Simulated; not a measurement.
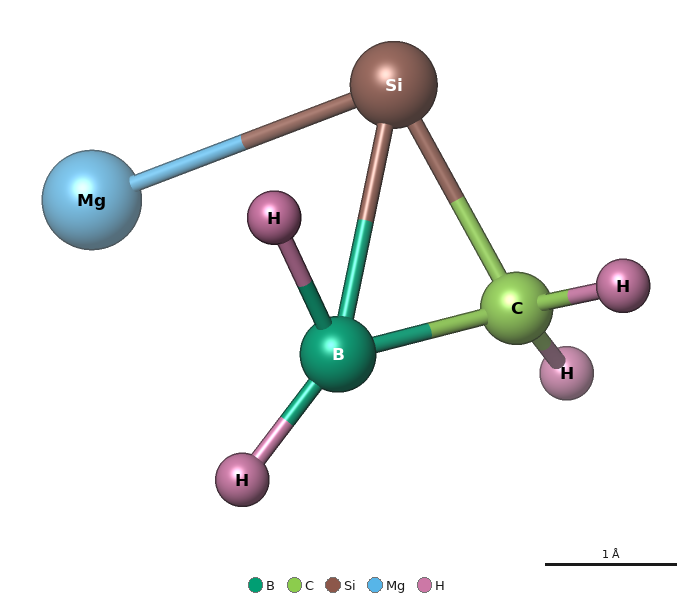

Depth is shown by fading: the farther an atom, the more it takes the colour of the background. Charge +1, singlet. The computed structure is the end point of a PBE-D4/def2-SVP optimisation. No frequency run is at hand to confirm it as a minimum. Masses are those of the most abundant isotopes; constants are for the rigid equilibrium geometry.

### What kind of rotor is it, and what are its rotational constants in cm⁻¹?

An asymmetric top (C1): A = 0.264, B = 0.111, C = 0.0877 cm⁻¹. Ray's parameter κ is −0.74, nearer the prolate limit.

Cost: the calculation behind this (8 atoms in its input) took 18 s of wall time on 2 threads of Intel Xeon Platinum 8259CL. The host was shared with other jobs. The program was a development build.
